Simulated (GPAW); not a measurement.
## C/Cu(100): simulated STM images

What would a tunnelling microscope show on C/Cu(100)?

Main program and level: GPAW 26.7.0; GPAW, PAW setups; slab in vacuum, relaxation, in the first sound run; inputs show where later runs differ.

**1. The starting structure**

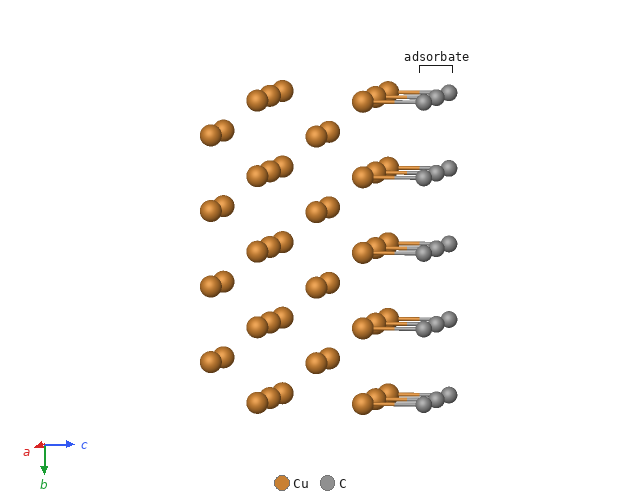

Start, viewed from the side, with the c axis across the page; copper orange, carbon grey. 2×4×1 cells are drawn. Some periodic images of atoms are drawn too.

The cell holds 5 atoms: 4 Cu and 1 C. Cell: a = 2.553 Å, b = 2.553 Å, c = 21.495 Å, α = 90.0°, β = 90.0°, γ = 90.0°. Vacuum lies along c.

Structure file:

```cif
data_structure
_symmetry_space_group_name_H-M 'P 1'
_symmetry_Int_Tables_number 1
_cell_length_a 2.5527
_cell_length_b 2.5527
_cell_length_c 21.4950
_cell_angle_alpha 90.000
_cell_angle_beta 90.000
_cell_angle_gamma 90.000
_cell_volume 140.06
loop_
_atom_site_label
_atom_site_type_symbol
_atom_site_fract_x
_atom_site_fract_y
_atom_site_fract_z
_atom_site_occupancy
Cu1 Cu 0.50000 0.50000 0.32566 1
Cu2 Cu 0.00000 0.00000 0.40963 1
Cu3 Cu 0.50000 0.50000 0.49360 1
Cu4 Cu 0.00000 0.00000 0.57758 1
C5 C 0.00000 0.00000 0.67434 1
```

**2. Relaxation**

Forces are removed first; all later runs use this geometry. The lowest 2 atoms are held at bulk positions and keep their forces.

Input file run.py:

```python
import json
import numpy as np
from ase import Atoms
from ase.constraints import FixAtoms
from ase.optimize import BFGS
from gpaw import GPAW, PW

slab = Atoms(
    ['Cu', 'Cu', 'Cu', 'Cu', 'C'],
    positions=[
        [1.27633, 1.27633, 7.00000],
        [0.00000, 0.00000, 8.80500],
        [1.27633, 1.27633, 10.61000],
        [0.00000, 0.00000, 12.41500],
        [0.00000, 0.00000, 14.49500]],
    cell=[[2.55266, 0.0, 0.0], [0.0, 2.55266, 0.0], [0.0, 0.0, 21.495]],
    pbc=[True, True, False])

slab.calc = GPAW(mode=PW(500), xc='PBE', kpts={'size': (12, 12, 1), 'gamma': True},
                 occupations={'name': 'fermi-dirac', 'width': 0.1}, nbands='160%',
                 convergence={'density': 1e-05}, maxiter=200,
                 poissonsolver={'dipolelayer': 'xy'},
                 symmetry={'tolerance': 1e-3, 'extra_ids': [1, 1, 0, 0, 0]}, txt='slab.txt')
result = {}
slab.set_constraint(FixAtoms([0, 1]))
path = []
opt = BFGS(slab, maxstep=0.2)
opt.attach(lambda: path.append((slab.get_potential_energy(), slab.positions.tolist(), slab.get_forces().tolist())))
result['relaxed'] = bool(opt.run(fmax=0.03, steps=40))
result['path'] = path
energy = slab.get_potential_energy()
fermi = slab.calc.get_fermi_level()
v = slab.calc.get_electrostatic_potential().mean((0, 1)) - fermi
n = slab.calc.get_pseudo_density().mean((0, 1))
L = slab.cell[2, 2]
z = np.arange(len(v)) * L / len(v)
low, high = slab.positions[:, 2].min(), slab.positions[:, 2].max()
below, above = np.interp([low - 4.8, high + 4.8], z, v)
slopes = [np.interp(x, z, np.gradient(v, z)) for x in (low - 4.8, high + 4.8)]
eps = np.array([[slab.calc.get_eigenvalues(k, s) for k in range(len(slab.calc.get_ibz_k_points()))]
                for s in range(slab.calc.get_number_of_spins())]) - fermi
top, bottom = eps[eps < 0].max(), eps[eps > 0].min()
dipole = slab.get_dipole_moment()[2]
print(f'energy {energy:.4f} eV, Fermi level {fermi:.4f} eV, dipole {dipole:.5f} e A')
print(f'potential 4.8 A off the faces, from the Fermi level: lower {below:.4f} eV, upper {above:.4f} eV')
print(f'slope of the potential there: lower {slopes[0]:.5f}, upper {slopes[1]:.5f} eV/A')
print(f'nearest levels on the mesh: {top:.4f} and {bottom:.4f} eV')
print('magnetic moment', round(slab.get_magnetic_moment(), 3))
result.update(energy=energy, fermi=fermi, dipole=dipole, below=below, above=above, slopes=slopes, edges=[top, bottom],
              z=z.tolist(), v=v.tolist(), n=n.tolist(), positions=slab.positions.tolist(),
              forces=slab.get_forces(apply_constraint=False).tolist(), moments=slab.get_magnetic_moments().tolist())
json.dump(result, open('result.json', 'w'))
```

On the command line:

```console
$ OMP_NUM_THREADS=1 OPENBLAS_NUM_THREADS=1 python run.py
```

What it wrote:

```text
Step          Energy          fmax
BFGS:    0      -17.916835        1.544282
BFGS:    1      -17.972367        1.358810
BFGS:    2      -17.881953        3.212065
BFGS:    3      -18.079696        0.713192
BFGS:    4      -18.104899        0.350629
BFGS:    5      -18.110831        0.195309
BFGS:    6      -18.111655        0.172545
BFGS:    7      -18.112537        0.125816
BFGS:    8      -18.113548        0.056966
BFGS:    9      -18.113762        0.032456
BFGS:   10      -18.113790        0.009569
energy -18.0795 eV, Fermi level -0.2742 eV, dipole -0.08101 e A
potential 4.8 A off the faces, from the Fermi level: lower 4.5521 eV, upper 6.7960 eV
slope of the potential there: lower -0.00052, upper -0.00009 eV/A
nearest levels on the mesh: -0.0638 and 0.0010 eV
magnetic moment 0.0
```

Elapsed: 17 min, on 1 thread of Arm Neoverse V1, shared host; peak memory 0.25 GiB.

The steps of the relaxation:

```
step  energy less that of the first step (eV)  largest force (eV/Å)
   1                                   0.0000                1.5443
   2                                  -0.0554                1.3588
   3                                   0.0370                3.2121
   4                                  -0.1622                0.7132
   5                                  -0.1871                0.3506
   6                                  -0.1928                0.1953
   7                                  -0.1936                0.1725
   8                                  -0.1945                0.1258
   9                                  -0.1955                0.0570
  10                                  -0.1956                0.0325
  11                                  -0.1957                0.0096
```

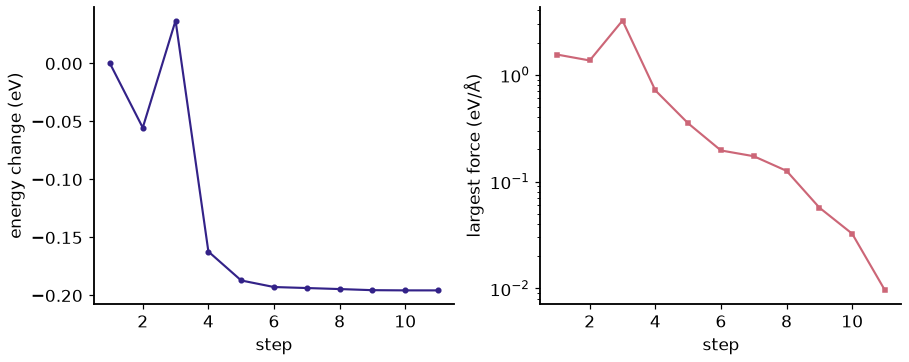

Energy and largest force along the relaxation.

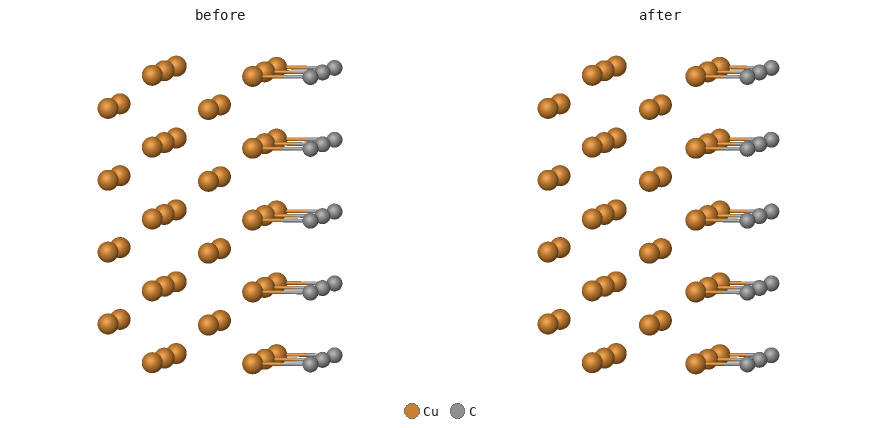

Before and after, at one scale.

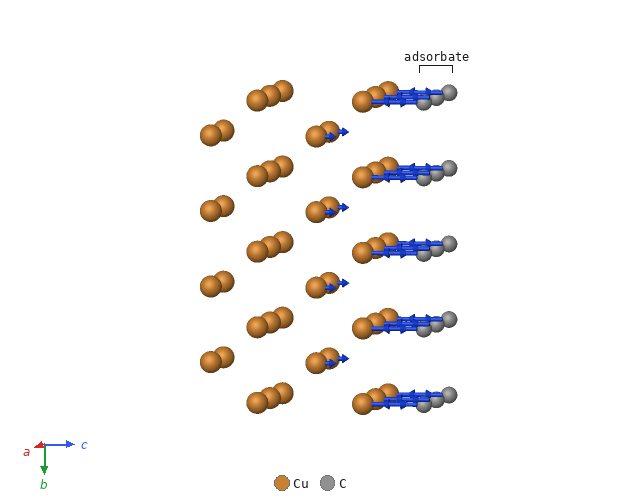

Displacements in the relaxation, exaggerated; the longest in the cell stands for 0.12 Å. 2×4×1 cells are drawn. Some periodic images of atoms are drawn too.

The atoms that moved most (Å):

```
atom     dx     dy      dz  length
 Cu4  0.000  0.000   0.116   0.116
  C5  0.000  0.000  -0.112   0.112
 Cu3  0.000  0.000   0.035   0.035
```

Final coordinates:

```
Cu C
1.0
     2.55266    0.00000    0.00000
     0.00000    2.55266    0.00000
     0.00000    0.00000   21.49500
Cu C
4 1
Direct
  0.50000 0.50000 0.32566
  0.00000 0.00000 0.40963
  0.50000 0.50000 0.49523
  0.00000 0.00000 0.58296
  0.00000 0.00000 0.66915
```

This step gave:

- dipole along the normal: -0.08101 e·Å
- levels nearest the Fermi level on the mesh: -0.06385, 9.97e-4 eV from the Fermi level
- upper work function: 6.796 eV
- lower work function: 4.552 eV

The electrostatic potential energy of an electron (without an applied field's), less the Fermi level, planar mean oscillates, so the rows of the table below give means over windows of 1.92 Å about each position, cut where the curve ends. Its maxima inside the range that stand out by 2 % of the span (Å: eV): 7.9: -1.56, 9.7: -1.34, 11.6: -1.18, 13.5: 1.26, 18.6: 6.80. Its minima: 7.0: -15.8, 8.8: -16.1, 10.7: -16.0, 12.6: -16.2, 14.4: -12.3.

Electrostatic potential energy of an electron (without an applied field's), less the Fermi level, planar mean against z; means over each step:

```
z (Å)  electrostatic potential energy of an electron (without an applied field's), less the Fermi level, planar mean (eV)
 0.96                                                                                                                4.66
 2.88                                                                                                                4.55
 4.80                                                                                                                4.24
 6.72                                                                                                               -6.52
 8.64                                                                                                               -7.71
10.56                                                                                                               -7.56
12.48                                                                                                               -7.40
14.40                                                                                                               -2.57
16.32                                                                                                                6.56
18.24                                                                                                                6.80
20.16                                                                                                                6.79
```

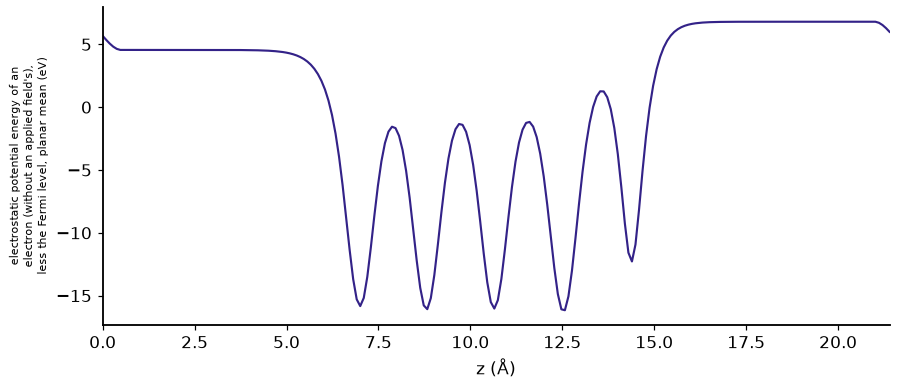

Electrostatic potential energy of an electron (without an applied field's), less the Fermi level, planar mean against z.

The pseudo valence density, planar mean oscillates, so the rows of the table below give means over windows of 1.82 Å about each position, cut where the curve ends. Its maxima inside the range that stand out by 2 % of the span (Å: e/Å³): 6.9: 1.99, 8.8: 2.11, 10.6: 2.00, 12.5: 2.07, 14.2: 0.438. Its minima: 7.9: 0.305, 9.8: 0.294, 11.5: 0.277, 13.4: 0.254.

The pseudo valence density, planar mean by z; means over each step:

```
z (Å)  pseudo valence density, planar mean (e/Å³)
 2.73                                      5.4e-5
 4.55                                     0.00567
 6.37                                       0.724
 8.19                                       0.930
10.01                                       0.920
11.83                                       0.868
13.65                                       0.470
15.47                                       0.129
17.29                                      5.7e-4
19.11                                           0
```

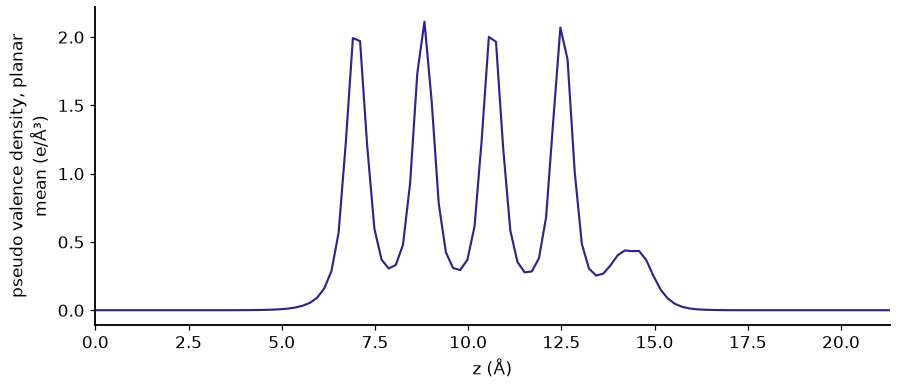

Pseudo valence density, planar mean, plotted against z.

The relaxation lowered the energy of the cell by 0.196 eV (energies extrapolated to zero smearing; the optimiser's log prints free energies). The largest force left on a free atom is 0.0096 eV/Å.

**3. The slab's potential**

The work function is the vacuum plateau of the electrostatic potential less the Fermi level; a dipole layer lets the two faces have plateaus of their own.

This step: GPAW, PAW setups; slab in vacuum (GPAW 26.7.0).

run.py, as its differences from that of step 2:

```diff
@@ -3,4 +3,3 @@
 from ase import Atoms
-from ase.constraints import FixAtoms
-from ase.optimize import BFGS
+from ase.dft.stm import STM
 from gpaw import GPAW, PW
@@ -12,5 +11,5 @@
         [0.00000, 0.00000, 8.80500],
-        [1.27633, 1.27633, 10.61000],
-        [0.00000, 0.00000, 12.41500],
-        [0.00000, 0.00000, 14.49500]],
+        [1.27633, 1.27633, 10.64504],
+        [0.00000, 0.00000, 12.53062],
+        [-0.00000, 0.00000, 14.38339]],
     cell=[[2.55266, 0.0, 0.0], [0.0, 2.55266, 0.0], [0.0, 0.0, 21.495]],
@@ -22,10 +21,4 @@
                  poissonsolver={'dipolelayer': 'xy'},
-                 symmetry={'tolerance': 1e-3, 'extra_ids': [1, 1, 0, 0, 0]}, txt='slab.txt')
+                 symmetry={'tolerance': 1e-3}, txt='slab.txt')
 result = {}
-slab.set_constraint(FixAtoms([0, 1]))
-path = []
-opt = BFGS(slab, maxstep=0.2)
-opt.attach(lambda: path.append((slab.get_potential_energy(), slab.positions.tolist(), slab.get_forces().tolist())))
-result['relaxed'] = bool(opt.run(fmax=0.03, steps=40))
-result['path'] = path
 energy = slab.get_potential_energy()
@@ -51,2 +44,16 @@
               forces=slab.get_forces(apply_constraint=False).tolist(), moments=slab.get_magnetic_moments().tolist())
+
+# Images need the states of the whole zone, up to time reversal
+slab.calc = slab.calc.fixed_density(symmetry={'point_group': False}, txt='states.txt', nbands='250%',
+                                    convergence={'bands': 'CBM+1.3'})
+stm = STM(slab)
+result['stm'] = []
+for bias in [-1.0, 1.0]:
+    height = high + 4.0
+    current = stm.get_averaged_current(bias, height)
+    x, y, h = stm.scan(bias, current)
+    i, f = divmod(height / L * stm.ldos.shape[2], 1)
+    I = abs((1 - f) * stm.ldos[:, :, int(i)] + f * stm.ldos[:, :, int(i) + 1])
+    print(f'bias {bias} V: mean current at 4.0 A {current:.4e}, corrugation {np.ptp(h):.4f} A')
+    result['stm'].append(dict(bias=bias, current=current, h=(h - high).tolist(), I=I.tolist()))
 json.dump(result, open('result.json', 'w'))
```

What it wrote:

```text
energy -18.0795 eV, Fermi level -0.2742 eV, dipole -0.08085 e A
potential 4.8 A off the faces, from the Fermi level: lower 4.5522 eV, upper 6.7959 eV
slope of the potential there: lower -0.00055, upper -0.00006 eV/A
nearest levels on the mesh: -0.0639 and 0.0011 eV
magnetic moment 0.0
bias -1.0 V: mean current at 4.0 A 1.1512e-06, corrugation 0.0373 A
bias 1.0 V: mean current at 4.0 A 1.1285e-06, corrugation 0.1227 A
```

The job ended after 5.4 min (1 thread; peak memory 0.6 GiB).

This step gave:

| Property | Result |
| --- | --- |
| dipole along the normal | -0.08085 e·Å |
| levels nearest the Fermi level on the mesh | -0.06389, 0.001119 eV from the Fermi level |
| corrugation -1 | 0.03727 Å |
| corrugation 1 | 0.1227 Å |

The electrostatic potential energy of an electron (without an applied field's), less the Fermi level, planar mean oscillates, so the rows of the table below give means over windows of 1.92 Å about each position, cut where the curve ends. Its maxima inside the range that stand out by 2 % of the span (Å: eV): 7.9: -1.56, 9.7: -1.34, 11.6: -1.18, 13.5: 1.26, 18.6: 6.80. Its minima: 7.0: -15.8, 8.8: -16.1, 10.7: -16.0, 12.6: -16.2, 14.4: -12.3.

The electrostatic potential energy of an electron (without an applied field's), less the Fermi level, planar mean by z; means over each step:

(Unchanged from step 2.)

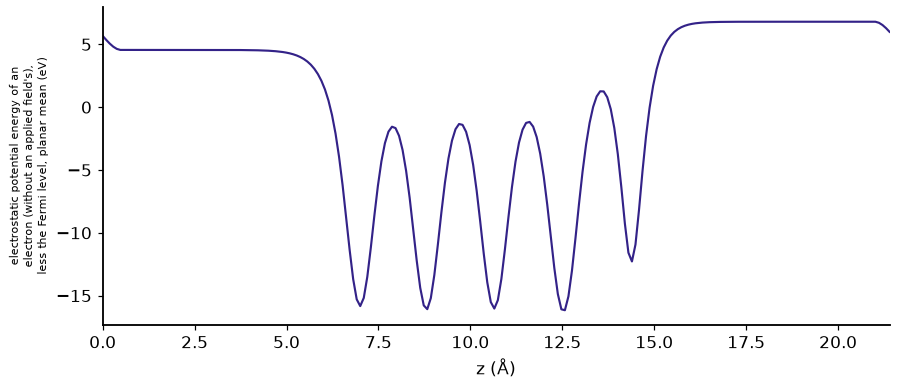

Electrostatic potential energy of an electron (without an applied field's), less the Fermi level, planar mean, plotted against z.

(Continued in part 2 of 2.)

[Logs are printed without paths, hosts, clocks, repeated set-up lines and the standing remarks that a program may print on its own settings, such as how far it seeks lower states.]

[Hosts, paths, dates, database ids (printed as entryN), source tags and the programs' standing remarks are cut or masked in the printed files.]
